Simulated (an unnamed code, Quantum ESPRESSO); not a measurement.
# Ag (Fm-3m): electron–phonon coupling with Quantum ESPRESSO, part 3 of 4

Each step names its level of theory.

So far, highest frequency, solved or plainly interpolated (cm⁻¹): step 4 (second program, linear response: Fermi–Dirac smearing of …) 138. The relaxed cell has a = 4.151 Å (conventional setting).

### Step 5. Deformation potentials: PseudoDojo files, cutoff 1115.67 eV, Fermi–Dirac smearing of 0.1 eV

The exported deformation potentials allow the same Gaussian double-delta sums that other programs print.

This step: DFT PBE, scalar-relativistic, plane waves, PseudoDojo norm-conserving pseudopotentials (unnamed code).

Contents of input.yaml:

```yaml
crystal:
  lattice:
    - [0.0, 2.07536954, 2.07536954]
    - [2.07536954, 0.0, 2.07536954]
    - [2.07536954, 2.07536954, 0.0]
  atoms:
    - { symbol: Ag, position: [0.0, 0.0, 0.0] }
kpoints:
  mp_grid: { grid: [10, 10, 10] }
hamiltonian:
  xc: pbe
  pseudopotentials: { kind: nc, accuracy: standard }
scf:
  occupations: { method: fermi_dirac, width: 0.1 }
  n_extra_bands: 10
output:
  eigenvalues: true
basis:
  ecutwfc: 1115.667
phonons:
  method: dfpt
  qmesh: [2, 2, 2]
  temperatures: { t_max: 1000, t_step: 50 }
  qpath:
    path:
      - [[0.0, 0.0, 0.0], [0.5, 0.0, 0.5], [0.625, 0.25, 0.625]]
      - [[0.375, 0.375, 0.75], [0.0, 0.0, 0.0], [0.5, 0.5, 0.5], [0.5, 0.25, 0.75], [0.5, 0.0, 0.5]]
    npoints: 10
  electron_phonon_deformation_potentials: { window_half_width: 2.5 }
```

Command:

```sh
$ dft run input.yaml --threads 4 --pin off --max-ram 8192MiB --backend cpu --events-out ev --progress --plain --runs-dir out
```

Numbers of over 12 decimals in the logs are rounded to 6 here.

The log of the run:

```text
[...]
Crystal: 1 atoms, lattice volume = 17.878 Å³
Basis set: ecut = 1115.667 eV, 1459 PW (Γ), exchange–correlation on 64×64×64 points (8 copies of the dense FFT grid, shifted against one another)
Bands: 20, of which v1, the nominal top of the filled ones, is band 10 counted from 1 (9 counted from 0)
Symmetry: 48 space group operations
k-points: 47 of 1000
[...]
SCF iter   1: F=—  HF=-4218.500264 eV  |F-HF|=—  |Δ(HF+E_count)|=         —  Δρ=6.62e-2  dr2=8.13e-1  ethr=3.10e-3  ⟨swp⟩=5.7  Hψ=5334  notcnv=0  defer=62
[...]
SCF iter   8: F=-4218.277370 eV  HF=-4218.277370 eV  |F-HF|=1.82e-12  |Δ(HF+E_count)|=  5.46e-12  Δρ=2.45e-8  dr2=5.08e-14  ethr=1.00e-12  ⟨swp⟩=13.3  Hψ=6262  notcnv=0
SCF 1 converged in 8 iterations: F = -4218.277370 eV  dr2 = 5.08e-14
NSCF: frozen V_eff on 47 k-points
WARN: eigensolver did not converge in 4 slots of this pass, the one above among them; of largest residual over every band (k=44): 1 band(s) unlocked (lowest unlocked band 19, counted from 0; max residual 8.23e-5 eV among the unlocked bands, 8.23e-5 eV over every band); of lowest unlocked band (k=13): band 19
[...]
DFPT response loops at q = (0, 0, 0) (fractional): preconditioner auto → Kerker (q_TF=auto, 2.756 Å⁻¹) (partly filled bands, converged f_vac=0.000); β = 1.00, the filter's whole step (`scf.mixing.beta` (0.50) is not read by the response loops under this deck's `scf.mixing.preconditioner`; to damp them name `kerker` or `kerker_dos`, under which they read `scf.mixing.beta`, and type it under 1.00, their step now; both keys bind the ground state too); Anderson in place of MSR1; while a model of the screening serves, it and β = 1 on shorter waves in the place of filter and β
[...]
SCF converged after 8 iterations
Free energy (F): -4218.277370 eV
[...]
Internal energy: -4218.264958 eV  (E = F + TS)
E sigma→0 (E₀):  -4218.271164 eV
Entropy (-TS):   -0.012413 eV (-12.413 meV/atom)
Fermi energy:    16.309623 eV
[...]
--- Band table (eV; the first three rows and the last of 47) ---
  k-point 0: bands = [... 6 lower, 11.7667, 11.7667, 12.7217, 12.7217, 32.4500, 35.7074, 35.7074, 35.7074, ... 6 higher]
  k-point 1: bands = [... 6 lower, 11.8421, 11.8421, 12.6971, 12.6971, 32.2024, 33.7371, 35.7430, 35.7430, ... 6 higher]
  k-point 2: bands = [... 6 lower, 11.9560, 11.9560, 12.7320, 12.7320, 29.0931, 33.1640, 35.6586, 35.6586, ... 6 higher]
  k-point 46: bands = [... 6 lower, 11.9962, 12.8252, 13.6493, 20.9925, 23.0012, 23.3732, 24.5256, 37.0445, ... 6 higher]
--- Phonons (Γ-DFPT): 1 representative perturbation + reference (Σ response iterations 2) ---
  ASR residual: 7.129e-5 → 0.000e0 eV/Å²; symmetrization residual: 4.066e-20 eV/Å²
  ASR residual per site (eV/Å²): 7.13e-5
  Γ frequencies (cm⁻¹): 0.00 0.00 0.00
--- Phonons (arbitrary-q DFPT): 3 irreducible q on the 2×2×2 mesh ---
  q = [0.0000, 0.0000, 0.0000] (star 1, of the zone-centre solve; hermiticity 4.43e-25, symmetrization 5.70e-16): -0.00 -0.00 -0.00
  q = [0.0000, 0.0000, -0.5000] (star 4, 1 solved perturbation in 226 linear systems a pass and spin channel, the states on 116 of 1000 k-point pairs; hermiticity 9.72e-14, symmetrization 1.85e-12): 70.48 70.48 159.50
  q = [0.0000, -0.5000, -0.5000] (star 3, 2 solved perturbations in 204 linear systems a pass and spin channel, the states on 102 of 1000 k-point pairs; hermiticity 1.03e-13, symmetrization 4.20e-13): 104.35 104.35 155.24
  sum rule: each row above includes the acoustic sum rule's correction from the zone centre's row sums; it moved no ω² by more than (0.42 cm⁻¹)²
  mesh force constants: q→R imaginary residual 0.00e0; ASR residual 7.129e-5 → 0.000e0 eV/Å²; symmetrization residual 4.441e-15 eV/Å²
  interpolated dispersion: 62 rows × 3 modes
  density of states and harmonic sums: on the 26×26×26 q-mesh, interpolated from the force constants of a 2×2×2 supercell (no non-analytic term)
  largest difference from the sums on the solved wave vectors: F 7.56e-2 eV, S 1.08e-4 and C_V 3.23e-5 eV/K
  zero-point energy: 0.019190 eV/cell   skipped modes (ω ≤ 0): 3   left out of the sums: 5.69e-5 of the cell's modes: C_V's classical limit lies that fraction below 3 k_B per atom; for a crystal, a wire or a layer, F and S can be off by more, and a phonons.interpolated_qmesh denser along its periods is the remedy for the sampling
Electron–phonon deformation potentials of 2 wavevectors written to <dir>
```

Run time: 9.6 s. Hardware: 4 threads of Intel Xeon Platinum 8488C (Sapphire Rapids), shared host; peak memory 1.7 GiB.

This step gave:

- zero point energy: 0.01919 eV/cell
- share of imaginary modes in the plain interpolation between solved wavevectors: 0
- highest frequency, solved or plainly interpolated: 159.5 cm⁻¹
- Debye temperature (second moment): 200 K

Allen's double-delta sum on the run's k mesh, delta = exp(-(x/sigma)^2)/(sigma sqrt(pi)); at the zone centre the sum is no linewidth. Double-delta sums:

| q1 | q2 | q3 | star | mode | omega (meV) | lambda_q, sigma 0.05 eV | lambda_q, sigma 0.1 eV | lambda_q, sigma 0.2 eV | lambda_q, sigma 0.3 eV | lambda_q, sigma 0.4 eV | half width at sigma 0.2 (meV) | <D²> at sigma 0.2 ((eV/Å)²) | nesting at sigma 0.2 (1/eV²) |
| --- | --- | --- | --- | --- | --- | --- | --- | --- | --- | --- | --- | --- | --- |
| 0 | 0 | -0.5 | 4 | 1 | 8.739 | 4.47e-48 | 2.03e-10 | 0.002281 | 0.009903 | 0.01266 | 9.82e-5 | 0.7231 | 0.001116 |
| 0 | 0 | -0.5 | 4 | 2 | 8.739 | 4.47e-48 | 2.03e-10 | 0.002281 | 0.009903 | 0.01266 | 9.82e-5 | 0.7231 | 0.001116 |
| 0 | 0 | -0.5 | 4 | 3 | 19.78 | 7.20e-48 | 3.27e-10 | 0.003674 | 0.01595 | 0.02042 | 8.10e-4 | 5.965 | 0.001116 |
| 0 | -0.5 | -0.5 | 3 | 1 | 12.94 | 0.08954 | 0.04374 | 0.02999 | 0.02969 | 0.02846 | 0.002831 | 0.2368 | 0.09822 |
| 0 | -0.5 | -0.5 | 3 | 2 | 12.94 | 0.08954 | 0.04374 | 0.02999 | 0.02969 | 0.02846 | 0.002831 | 0.2368 | 0.09822 |
| 0 | -0.5 | -0.5 | 3 | 3 | 19.25 | 7.15e-30 | 3.10e-13 | 8.44e-4 | 0.00937 | 0.01832 | 1.76e-4 | 0.01474 | 0.09822 |

Mean over the q mesh without its centre; few wavevectors enter, so none of the widths can be taken as converged. Table of coupling constant λ, lambda by Gaussian width:

| Gaussian width (eV) | coupling constant λ, lambda |
| --- | --- |
| 0.050 | 0.0767 |
| 0.100 | 0.0375 |
| 0.200 | 0.0308 |
| 0.300 | 0.0499 |
| 0.400 | 0.0584 |

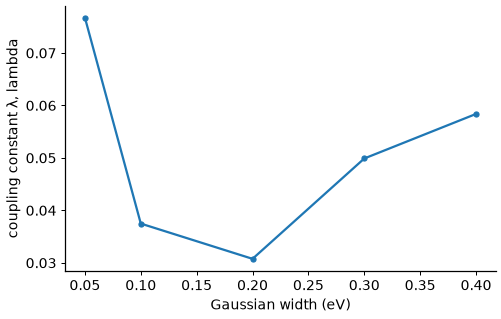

Coupling constant λ, lambda, plotted against Gaussian width.

Among the solved wavevectors the lowest mode, translations apart, is 70.5 cm⁻¹, so these are real on this k mesh.

### Step 6. Second program, ground state

ph.x needs a tightly converged ground state on the same k mesh; the cell is that of the step before.

This step: DFT PBE, scalar-relativistic, plane waves, PseudoDojo norm-conserving pseudopotentials (Quantum ESPRESSO 7.5).

Contents of pw.in:

```
&control
   calculation = 'scf'
   prefix = 'x'
   outdir = './tmp'
   pseudo_dir = './pseudo'
   tprnfor = .true.
   tstress = .true.
/
&system
   ibrav = 0
   nat = 1
   ntyp = 1
   ecutwfc = 82.0
   ecutrho = 328.0
   occupations = 'smearing'
   smearing = 'fd'
   degauss = 0.00734986
   nbnd = 17
/
&electrons
   conv_thr = 1.0d-11
   mixing_beta = 0.5
/
ATOMIC_SPECIES
 Ag    107.8682  Ag.upf
CELL_PARAMETERS angstrom
     0.000000000    2.075369540    2.075369540
     2.075369540    0.000000000    2.075369540
     2.075369540    2.075369540    0.000000000
ATOMIC_POSITIONS crystal
 Ag     0.000000000   0.000000000   0.000000000
K_POINTS automatic
 10 10 10 0 0 0
```

Command:

```sh
$ OMP_NUM_THREADS=1 mpirun -n 4 pw.x -nk 4 -in pw.in > pw.x.log
```

The log of the run:

```text
[banner, memory and clock lines left out]
Program PWSCF v.7.5

     Message from routine setup:
     using ibrav=0 with symmetry is DISCOURAGED, use correct ibrav instead

     G-vector sticks info

     bravais-lattice index     =            0
     lattice parameter (alat)  =       5.5464  a.u.
     unit-cell volume          =     120.6460 (a.u.)^3
     number of atoms/cell      =            1
     number of atomic types    =            1
     number of electrons       =        19.00
     number of Kohn-Sham states=           17
     kinetic-energy cutoff     =      82.0000  Ry
     charge density cutoff     =     328.0000  Ry
     scf convergence threshold =      1.0E-11
     mixing beta               =       0.5000
     number of iterations used =            8  plain     mixing
     Exchange-correlation= PBE
                           (   1   4   3   4   0   0   0)

     celldm(1)=   5.546376  celldm(2)=   0.000000  celldm(3)=   0.000000
     celldm(4)=   0.000000  celldm(5)=   0.000000  celldm(6)=   0.000000

     crystal axes: (cart. coord. in units of alat)
               a(1) = (   0.000000   0.707107   0.707107 )
               a(2) = (   0.707107   0.000000   0.707107 )
               a(3) = (   0.707107   0.707107   0.000000 )

     reciprocal axes: (cart. coord. in units 2 pi/alat)
               b(1) = ( -0.707107  0.707107  0.707107 )
               b(2) = (  0.707107 -0.707107  0.707107 )
               b(3) = (  0.707107  0.707107 -0.707107 )

     PseudoPot. # 1 for Ag read from file:
     ./pseudo/Ag.upf
     Pseudo is Norm-conserving + core correction, Zval = 19.0
     Using radial grid of 1538 points,  6 beta functions with:
                l(1) =   0
                l(2) =   0
                l(3) =   1
                l(4) =   1
                l(5) =   2
                l(6) =   2

     atomic species   valence    mass     pseudopotential
     Ag               19.00   107.86820     Ag( 1.00)

     48 Sym. Ops., with inversion, found

   Cartesian axes

     site n.     atom                  positions (alat units)
         1        Ag     tau(   1) = (   0.0000000   0.0000000   0.0000000  )

     number of k points=    47  Fermi-Dirac smearing, width (Ry)=  0.0073
                       cart. coord. in units 2pi/alat
        k(    1) = (   0.0000000   0.0000000   0.0000000), wk =   0.0020000
        k(    2) = (   0.0707107   0.0707107  -0.0707107), wk =   0.0160000
        k(    3) = (   0.1414214   0.1414214  -0.1414214), wk =   0.0160000
        k(    4) = (   0.2121320   0.2121320  -0.2121320), wk =   0.0160000
        k(    5) = (   0.2828427   0.2828427  -0.2828427), wk =   0.0160000
        k(    6) = (  -0.3535534  -0.3535534   0.3535534), wk =   0.0080000
        k(    7) = (   0.1414214  -0.0000000   0.0000000), wk =   0.0120000
        k(    8) = (   0.2121320   0.0707107  -0.0707107), wk =   0.0480000
        k(    9) = (   0.2828427   0.1414214  -0.1414214), wk =   0.0480000
        k(   10) = (   0.3535534   0.2121320  -0.2121320), wk =   0.0480000
        k(   11) = (  -0.2828427  -0.4242641   0.4242641), wk =   0.0480000
        k(   12) = (  -0.2121320  -0.3535534   0.3535534), wk =   0.0480000
        k(   13) = (  -0.1414214  -0.2828427   0.2828427), wk =   0.0480000
        k(   14) = (  -0.0707107  -0.2121320   0.2121320), wk =   0.0480000
        k(   15) = (   0.0000000  -0.1414214   0.1414214), wk =   0.0240000
        k(   16) = (   0.2828427  -0.0000000   0.0000000), wk =   0.0120000
[...]
k(   40) = (   0.0000000  -0.2828427   0.4242641), wk =   0.0480000
        k(   41) = (  -0.1414214  -0.5656854   0.7071068), wk =   0.0480000
        k(   42) = (  -0.0707107  -0.4949747   0.6363961), wk =   0.0960000
        k(   43) = (  -0.0000000  -0.4242641   0.5656854), wk =   0.0480000
        k(   44) = (  -0.7071068   0.1414214   0.0000000), wk =   0.0240000
        k(   45) = (  -0.1414214  -0.4242641   0.7071068), wk =   0.0480000
        k(   46) = (  -0.0707107  -0.3535534   0.6363961), wk =   0.0480000
        k(   47) = (  -0.7071068   0.2828427   0.0000000), wk =   0.0240000

     Dense  grid:    12039 G-vectors     FFT dimensions: (  32,  32,  32)

     Initial potential from superposition of free atoms

     starting charge      18.9995, renormalised to      19.0000
     Starting wfcs are   10 randomized atomic wfcs +    7 random wfcs

     Self-consistent Calculation

     iteration #  1     ecut=    82.00 Ry     beta= 0.50
     Davidson diagonalization with overlap
     ethr =  1.00E-02,  avg # of iterations =  5.2

     Threshold (ethr) on eigenvalues was too large:
     Diagonalizing with lowered threshold

     Davidson diagonalization with overlap
     ethr =  3.14E-04,  avg # of iterations =  1.4

     total energy              =    -310.01918192 Ry
     estimated scf accuracy    <       0.05969875 Ry

     iteration #  2     ecut=    82.00 Ry     beta= 0.50
     Davidson diagonalization with overlap
     ethr =  3.14E-04,  avg # of iterations =  2.0

     total energy              =    -310.03561351 Ry
     estimated scf accuracy    <       0.01001129 Ry

     iteration #  3     ecut=    82.00 Ry     beta= 0.50
     Davidson diagonalization with overlap
     ethr =  5.27E-05,  avg # of iterations =  1.8

     total energy              =    -310.03740585 Ry
     estimated scf accuracy    <       0.00038078 Ry

     iteration #  4     ecut=    82.00 Ry     beta= 0.50
     Davidson diagonalization with overlap
     ethr =  2.00E-06,  avg # of iterations =  3.1

     total energy              =    -310.03746386 Ry
     estimated scf accuracy    <       0.00002100 Ry

     iteration #  5     ecut=    82.00 Ry     beta= 0.50
     Davidson diagonalization with overlap
     ethr =  1.11E-07,  avg # of iterations =  1.0

     total energy              =    -310.03746030 Ry
     estimated scf accuracy    <       0.00000896 Ry

     iteration #  6     ecut=    82.00 Ry     beta= 0.50
     Davidson diagonalization with overlap
     ethr =  4.72E-08,  avg # of iterations =  2.0

     total energy              =    -310.03746227 Ry
     estimated scf accuracy    <       0.00000017 Ry

     iteration #  7     ecut=    82.00 Ry     beta= 0.50
     Davidson diagonalization with overlap
     ethr =  8.77E-10,  avg # of iterations =  2.0

     total energy              =    -310.03746229 Ry
     estimated scf accuracy    <          1.5E-09 Ry

     iteration #  8     ecut=    82.00 Ry     beta= 0.50
     Davidson diagonalization with overlap
     ethr =  7.82E-12,  avg # of iterations =  2.0

     total energy              =    -310.03746229 Ry
     estimated scf accuracy    <          1.0E-09 Ry

     iteration #  9     ecut=    82.00 Ry     beta= 0.50
     Davidson diagonalization with overlap
     ethr =  5.43E-12,  avg # of iterations =  1.0

     total energy              =    -310.03746229 Ry
     estimated scf accuracy    <          2.1E-11 Ry

     iteration # 10     ecut=    82.00 Ry     beta= 0.50
     Davidson diagonalization with overlap
     ethr =  1.10E-13,  avg # of iterations =  2.0

     End of self-consistent calculation

          k = 0.0000 0.0000 0.0000 (  1459 PWs)   bands (ev):

   -75.4932 -38.8956 -38.8956 -38.8956   8.9427  11.7669  11.7669  11.7669
    12.7219  12.7219  32.4502  35.7075  35.7075  35.7075  40.3174  40.9395
    40.9395

          k = 0.0707 0.0707-0.0707 (  1471 PWs)   bands (ev):

   -75.4919 -38.9086 -38.8975 -38.8975   9.2390  11.7088  11.8423  11.8423
    12.6972  12.6972  32.2025  33.7373  35.7432  35.7432  39.6546  40.7370
    40.7370

          k = 0.1414 0.1414-0.1414 (  1504 PWs)   bands (ev):

   -75.4886 -38.9425 -38.9027 -38.9027   9.9736  11.7267  11.9562  11.9562
    12.7322  12.7322  29.0933  33.1641  35.6587  35.6587  38.7240  39.7787
    39.7787

          k = 0.2121 0.2121-0.2121 (  1507 PWs)   bands (ev):

   -75.4844 -38.9843 -38.9091 -38.9091  10.3936  11.9101  11.9101  12.6397
    12.9975  12.9975  25.2812  32.5853  35.0712  35.0712  38.8354  38.8354
    39.4115

          k = 0.2828 0.2828-0.2828 (  1504 PWs)   bands (ev):

   -75.4810 -39.0179 -38.9143 -38.9143  10.3397  11.7976  11.7976  13.3191
    13.3191  14.5712  21.7762  31.9124  34.2248  34.2248  38.5004  38.5004
    40.8034

          k =-0.3536-0.3536 0.3536 (  1502 PWs)   bands (ev):

   -75.4797 -39.0308 -38.9163 -38.9163  10.2864  11.7479  11.7479  13.4570
    13.4570  16.1013  19.7367  31.6471  33.8476  33.8476  38.4406  38.4406
    41.4804

          k = 0.1414-0.0000 0.0000 (  1483 PWs)   bands (ev):

   -75.4915 -38.9082 -38.9006 -38.9006   9.3387  11.6201  11.9072  11.9072
    12.5817  12.7861  32.5055  34.4397  34.5413  34.5413  40.8611  40.9433
    40.9433

          k = 0.2121 0.0707-0.0707 (  1504 PWs)   bands (ev):

   -75.4888 -38.9334 -38.9066 -38.9045   9.9507  11.4909  12.0403  12.0574
    12.5527  12.8667  30.5581  32.9476  33.5846  35.6573  38.2075  40.9136
    41.0347

          k = 0.2828 0.1414-0.1414 (  1505 PWs)   bands (ev):

[...]
40.6173

          k = 0.3536 0.2121-0.2121 (  1500 PWs)   bands (ev):

[...]
41.3934

          k =-0.2828-0.4243 0.4243 (  1506 PWs)   bands (ev):

[...]
42.7919

          k =-0.2121-0.3536 0.3536 (  1512 PWs)   bands (ev):

[...]
42.9402

          k =-0.1414-0.2828 0.2828 (  1517 PWs)   bands (ev):

[...]
42.7149

          k =-0.0707-0.2121 0.2121 (  1508 PWs)   bands (ev):

[...]
42.0791

          k = 0.0000-0.1414 0.1414 (  1486 PWs)   bands (ev):

[...]
41.2270

          k = 0.2828-0.0000 0.0000 (  1491 PWs)   bands (ev):

[...]
42.1895

          k = 0.3536 0.0707-0.0707 (  1508 PWs)   bands (ev):

[...]
k = 0.4243 0.1414-0.1414 (  1514 PWs)   bands (ev):

[...]
k =-0.2121-0.4950 0.4950 (  1511 PWs)   bands (ev):

[...]
k =-0.1414-0.4243 0.4243 (  1507 PWs)   bands (ev):

[...]
k =-0.0707-0.3536 0.3536 (  1519 PWs)   bands (ev):

[...]
k = 0.0000-0.2828 0.2828 (  1520 PWs)   bands (ev):

[...]
k = 0.4243 0.0000-0.0000 (  1511 PWs)   bands (ev):

[...]
k = 0.4950 0.0707-0.0707 (  1521 PWs)   bands (ev):

[...]
k =-0.1414-0.5657 0.5657 (  1512 PWs)   bands (ev):

[...]
k =-0.0707-0.4950 0.4950 (  1519 PWs)   bands (ev):

[...]
k =-0.0000-0.4243 0.4243 (  1512 PWs)   bands (ev):

[...]
k = 0.5657-0.0000 0.0000 (  1524 PWs)   bands (ev):

[...]
k =-0.0707-0.6364 0.6364 (  1524 PWs)   bands (ev):

[...]
k = 0.0000-0.5657 0.5657 (  1522 PWs)   bands (ev):

[...]
k =-0.7071 0.0000 0.0000 (  1524 PWs)   bands (ev):

[...]
k = 0.2828 0.1414 0.0000 (  1509 PWs)   bands (ev):

[...]
k = 0.3536 0.2121-0.0707 (  1514 PWs)   bands (ev):

[...]
k =-0.2828-0.4243 0.5657 (  1517 PWs)   bands (ev):

[...]
k =-0.2121-0.3536 0.4950 (  1510 PWs)   bands (ev):

[...]
k = 0.4243 0.1414-0.0000 (  1519 PWs)   bands (ev):

[...]
k =-0.2121-0.4950 0.6364 (  1517 PWs)   bands (ev):

[...]
k =-0.1414-0.4243 0.5657 (  1520 PWs)   bands (ev):

[...]
k =-0.0707-0.3536 0.4950 (  1516 PWs)   bands (ev):

[...]
k = 0.0000-0.2828 0.4243 (  1511 PWs)   bands (ev):

[...]
42.8995

          k =-0.1414-0.5657 0.7071 (  1517 PWs)   bands (ev):

[...]
47.8382

          k =-0.0707-0.4950 0.6364 (  1524 PWs)   bands (ev):

[...]
46.9374

          k =-0.0000-0.4243 0.5657 (  1524 PWs)   bands (ev):

[...]
45.5513

          k =-0.7071 0.1414 0.0000 (  1524 PWs)   bands (ev):

   -75.4752 -39.0171 -38.9553 -38.9482  10.4549  10.5680  13.0437  13.2330
    13.6489  18.9674  22.8209  25.6606  25.7930  34.2519  35.0254  44.1942
    48.7353

          k =-0.1414-0.4243 0.7071 (  1508 PWs)   bands (ev):

   -75.4763 -38.9991 -38.9686 -38.9389  11.0493  11.1761  11.7898  12.8535
    13.4034  18.5169  23.9598  24.3901  26.5391  37.2096  37.5614  41.2638
    46.3134

          k =-0.0707-0.3536 0.6364 (  1512 PWs)   bands (ev):

   -75.4756 -38.9932 -38.9796 -38.9428  11.0358  11.3980  11.6271  12.7180
    13.5330  21.0430  21.1486  24.6618  25.5731  37.1609  38.7889  41.9042
    44.0643

          k =-0.7071 0.2828 0.0000 (  1524 PWs)   bands (ev):

   -75.4752 -38.9981 -38.9744 -38.9485  10.8677  11.1192  11.9963  12.8253
    13.6495  20.9926  23.0013  23.3733  24.5258  37.0447  38.9286  40.5256
    45.1408

     the Fermi energy is    16.3098 ev

!    total energy              =    -310.03746229 Ry
     estimated scf accuracy    <          1.4E-12 Ry
     smearing contrib. (-TS)   =      -0.00091232 Ry
     internal energy E=F+TS    =    -310.03654997 Ry

     The total energy is F=E-TS. E is the sum of the following terms:
     one-electron contribution =    -125.77759344 Ry
     hartree contribution      =      73.06695218 Ry
     xc contribution           =     -46.31292606 Ry
     ewald contribution        =    -211.01298264 Ry

     convergence has been achieved in  10 iterations

     Forces acting on atoms (cartesian axes, Ry/au):

     atom    1 type  1   force =     0.00000000    0.00000000    0.00000000

     Total force =     0.000000     Total SCF correction =     0.000000

     Computing stress (Cartesian axis) and pressure

          total   stress  (Ry/bohr**3)                   (kbar)     P=       -0.78
  -0.00000529  -0.00000000  -0.00000000           -0.78       -0.00       -0.00
  -0.00000000  -0.00000529  -0.00000000           -0.00       -0.78       -0.00
  -0.00000000  -0.00000000  -0.00000529           -0.00       -0.00       -0.78

     XML data file, charge density, pseudopotentials, collected wavefunctions
```

Hardware: 4 MPI ranks.

Numbers from this step:

* pressure: -0.078 GPa

With these potentials, mesh and smearing the cell is at -0.078 GPa.

(Part 3 of 4 ends here.)

[Logs are printed without paths, hosts, clocks, repeated set-up lines and the standing remarks that a program may print on its own settings, such as how far it seeks lower states.]

[Hosts, paths, dates, database ids (printed as entryN), source tags and the programs' standing remarks are cut or masked in the printed files.]
